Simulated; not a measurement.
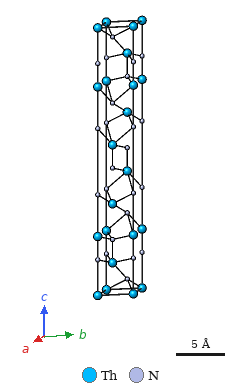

This is the input geometry for a relaxation of solid Th₃N₄ (built on the Th3N4 type) (coarse preliminary run). A ball-and-stick model of the conventional cell (3 times the calculation's cell), seen slightly off an axis. Lengths and directions refer to the drawn axes.

Case: volume 17.517 Å^3/atom.

Computed with DFT PBE, scalar-relativistic, plane waves, PAW.

The input:
```yaml
crystal:
  lattice:
    - [1.9383108781, 1.1190843072, 9.4215966027]
    - [-1.9383108781, 1.1190843072, 9.4215966027]
    - [0.0, -2.2381686145, 9.4215966027]
  atoms:
    - { symbol: Th, position: [0.0, 0.0, 0.0] }
    - { symbol: Th, position: [0.2203373075, 0.2203373075, 0.2203373075] }
    - { symbol: Th, position: [0.7796626925, 0.7796626925, 0.7796626925] }
    - { symbol: "N", position: [0.133307515, 0.133307515, 0.133307515] }
    - { symbol: "N", position: [0.866692485, 0.866692485, 0.866692485] }
    - { symbol: "N", position: [0.3762551687, 0.3762551687, 0.3762551687] }
    - { symbol: "N", position: [0.6237448313, 0.6237448313, 0.6237448313] }
basis:
  ecutwfc: 420
  ecutrho_ratio: 4
kpoints:
  mp_grid: { grid: [6, 6, 6] }
hamiltonian:
  xc: pbe
scf:
  occupations: { method: gaussian, width: 0.05 }
output:
  forces: true
  stress: true
  eigenvalues: true
relax:
  f_tol: 0.04
  max_steps: 40
  cell: { stress_tol: 0.4, fix: [volume] }
```

Launched with:
```bash
dft run input.yaml --threads 8 --pin off --max-ram 12288MiB --backend cpu --events-out ev --progress --plain --runs-dir out
```

Q: What does the optimiser find from here?

A: The largest moves relative to the cell, 0.030 Å, are those of Th2 and Th3. Th3 goes along −c. By element the largest moves are Th 0.030 Å, N 0.014 Å. The drawn cell changes at constant volume: a = b 3.877 → 3.898 Å (+0.6 %), c 28.265 → 27.955 Å (−1.1 %). Among the contacts that change: Th2–N7 2.989 → 2.955 Å, Th2–N4 2.460 → 2.476 Å, Th2–N5 2.311 → 2.325 Å, Th1–N6 2.546 → 2.557 Å. The space group stays R-3m (No. 166). After 2 accepted moves (4 points after the start) the energy has fallen by 4.3 meV per atom. Largest force component: 0.62 eV/Å at the start, 0.018 eV/Å at the end. The pressure goes from −2.03 to −3.56 GPa. The line search rejected the trial step at point 1 of the run. At 1 point the geometry stayed and the basis and grid were re-selected for the new cell (energy shift of less than 0.05 meV per atom at most each time). The run took 7.2 s on 8 threads of Arm Neoverse V2, on a shared host, peak memory 0.65 GiB.

The structure at the end:

```
Th N
1.0
     1.94901    1.12526    9.31847
    -1.94901    1.12526    9.31847
     0.00000   -2.25052    9.31847
Th N
3 4
Direct
  0.00000 0.00000 0.00000
  0.22139 0.22139 0.22139
  0.77861 0.77861 0.77861
  0.13281 0.13281 0.13281
  0.86719 0.86719 0.86719
  0.37676 0.37676 0.37676
  0.62324 0.62324 0.62324
```

After the run, drawn alike:

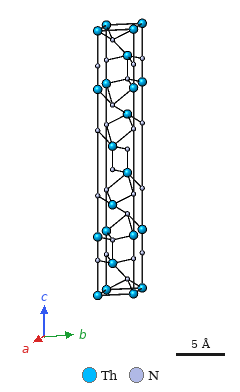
